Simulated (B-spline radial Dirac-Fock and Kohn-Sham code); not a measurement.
Neutral rutherfordium, O1 (5s) edge at 534.8 eV (a computed orbital energy). The calculation used first Born approximation, a Dirac–Hartree–Slater potential with a Latter tail, continuum alone (no white lines) (a radial B-spline solver).

A figure with this caption is to be made: «The generalised oscillator strength of one subshell against momentum transfer and energy above the edge (a Bethe surface; one row an energy, not to scale).» What will it show?

At 200 eV above the edge the optical limit (small q) is 0.245 keV⁻¹; the strength rises to 2.38 keV⁻¹ at q ≈ 5.8 bohr⁻¹ (the Bethe ridge) and has dropped to half near q ≈ 9.2 bohr⁻¹. At 15 eV above the edge the optical limit is 0.346 keV⁻¹.

Here it is:

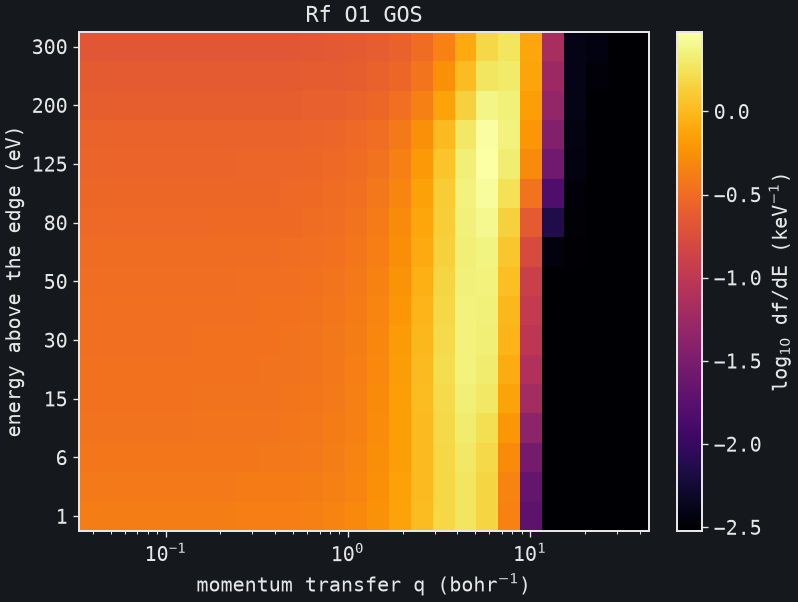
